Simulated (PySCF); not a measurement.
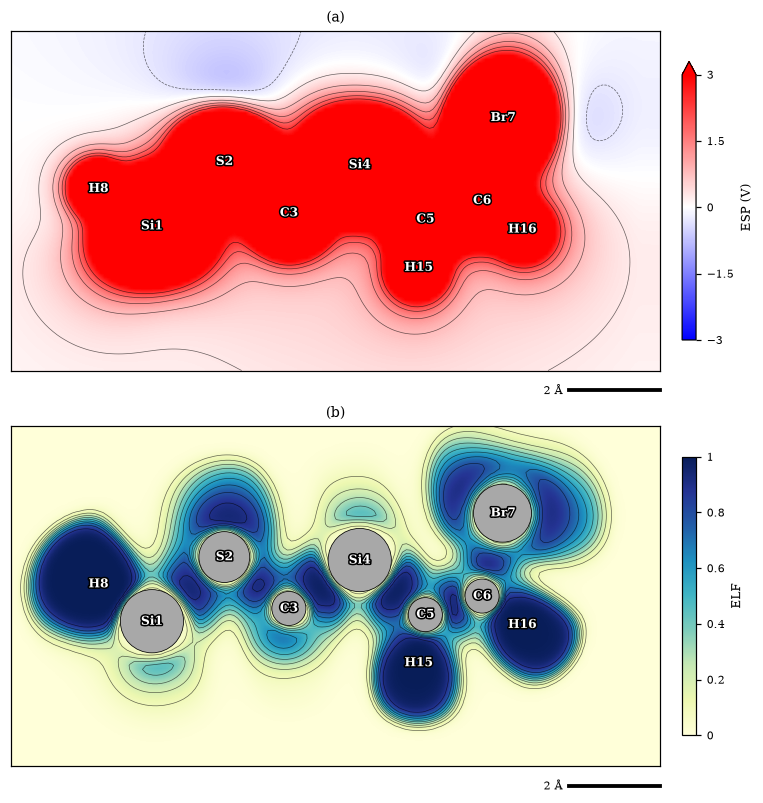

The picture shows: C₃H₉BrSSi₂ (SMILES [SiH3]SC[SiH2]/C=C\Br). (a) molecular electrostatic potential; (b) electron localisation function on the plane of atoms C5, C6 and H16. Grey discs cover the atomic cores in the ELF map.

Geometry: GFN2-xTB.

Computed with PySCF 2.14.0, CAM-B3LYP/def2-SVPD, SCF density, gas phase.

```yaml
atoms:
  - { symbol: Si, position_ang: [3.6509, 0.5901, 0.2722] }
  - { symbol: S, position_ang: [2.0774, -0.8213, -0.0645] }
  - { symbol: C, position_ang: [0.6301, 0.2305, 0.3018] }
  - { symbol: Si, position_ang: [-0.9148, -0.8556, 0.1042] }
  - { symbol: C, position_ang: [-2.3877, 0.2705, 0.4602] }
  - { symbol: C, position_ang: [-3.6335, -0.1647, 0.4067] }
  - { symbol: Br, position_ang: [-4.0493, -1.9559, -0.0255] }
  - { symbol: H, position_ang: [4.8574, -0.1582, -0.0195] }
  - { symbol: H, position_ang: [3.4335, 1.7212, -0.6250] }
  - { symbol: H, position_ang: [3.5642, 1.0372, 1.6594] }
  - { symbol: H, position_ang: [0.7425, 0.6124, 1.3141] }
  - { symbol: H, position_ang: [0.6438, 1.0695, -0.3904] }
  - { symbol: H, position_ang: [-0.9847, -1.3598, -1.2687] }
  - { symbol: H, position_ang: [-0.8729, -1.9429, 1.0840] }
  - { symbol: H, position_ang: [-2.2457, 1.3112, 0.7204] }
  - { symbol: H, position_ang: [-4.5189, 0.4247, 0.5942] }
```

Q: What do the fields say about this system?

A: Atoms in the plane: Si, S, C, Br and H. C–C (1.32 Å): the ELF peaks at about 0.90 between the atoms: a short, multiple covalent bond. C–S (1.83 Å): the ELF peaks at about 0.90 between the atoms: a shared electron pair. C–Si (1.89 Å): the ELF peaks at about 1 between the atoms; a shared electron pair. C–Br (1.89 Å): the ELF peaks at about 0.90 between the atoms (a covalent bond). Si–S (2.14 Å): the ELF peaks at about 0.95 between the atoms: a covalent bond. The ELF also peaks beside S2 and Br7, away from the bonds: lone-pair regions. Outside the dense part of the molecule the potential is most negative (−0.7 V) near S2.

The TDDFT CAM-B3LYP/def2-SVPD run behind this (16 atoms in its input) needed 67 s of wall time on one thread of Intel Xeon 6975P-C, with a peak memory of 1.2 GiB. The host was shared with other jobs, which can slow a run.
